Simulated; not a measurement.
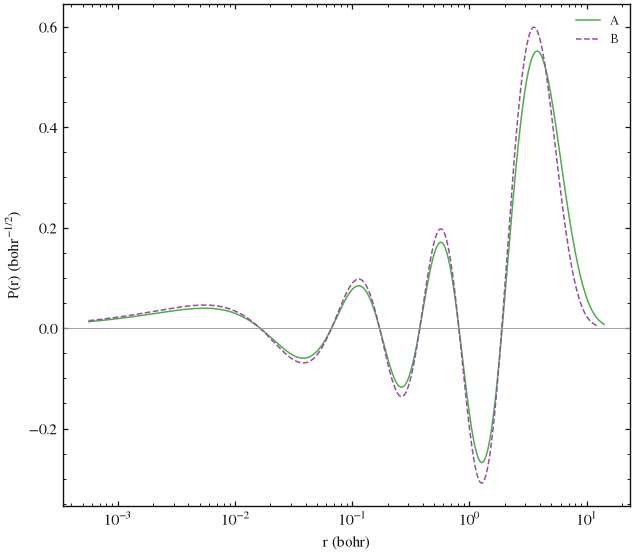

Two charge states of actinium were computed: Ac in [Rn] 6d1 7s2 (high spin); Ac⁺ in [Rn] 7s2. Method: scalar-relativistic Kohn-Sham, PBE, spin-polarised, spherical densities, finite nucleus; computed with the in-house radial solver.

The plot shows P(r) = r R(r) of the 7s down orbital in both runs (large components where relativistic).

Which curve belongs to which run?

A is Ac in [Rn] 6d1 7s2 (high spin) (⟨r⟩ = 4.38 bohr, eigenvalue −3.72 eV); B is Ac⁺ in [Rn] 7s2 (⟨r⟩ = 3.94 bohr, eigenvalue −9.26 eV). Fewer electrons screen less, so the orbital shrinks.

Run times: of two timed runs behind this, the shorter took 0.37 s of wall time and the longer 0.39 s, on one thread (processor not recorded).
